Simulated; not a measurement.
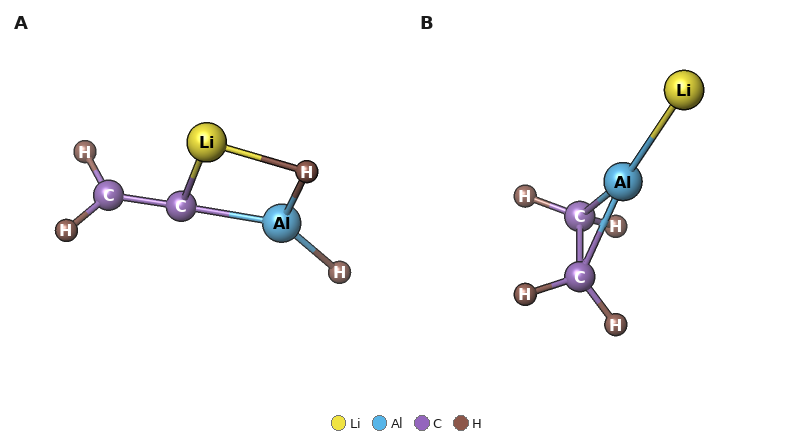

2 stationary structures of one formula. Geometries: PBE0-D4/def2-TZVP. Electronic energies: RHF-CCSD(T) (frozen core)/def2-TZVPP, without zero-point energy. No frequency run is at hand to confirm each as a minimum. Each is one conformer, not always the lowest.

### Which structure is the most stable?

A is lowest (Cs); B lies 0.158 eV above it (C2v).

Give E(B) − E(A) in eV at these levels too: r2SCAN-D4/def2-TZVPP; PBE0-D4/def2-TZVP; PBE0-D4/def2-TZVPP; RHF-CCSD(T) (frozen core)/def2-TZVPP; ωB97M-V/def2-TZVPP; B3LYP-D4/def2-TZVPP; PBE-D4/def2-TZVPP.

```tsv
level	E(B) − E(A) (eV)
r2SCAN-D4/def2-TZVPP	+0.150
PBE0-D4/def2-TZVP	−0.028
PBE0-D4/def2-TZVPP	−0.032
RHF-CCSD(T) (frozen core)/def2-TZVPP	+0.158
ωB97M-V/def2-TZVPP	+0.183
B3LYP-D4/def2-TZVPP	+0.285
PBE-D4/def2-TZVPP	+0.052
```

Timing: 14 timed runs behind this (inputs of 8 atoms) took 0.75 to 11 s of wall time each (median 1.3 s), on 2 threads of AMD EPYC 9B45. The hosts were shared, and the program was a development build.
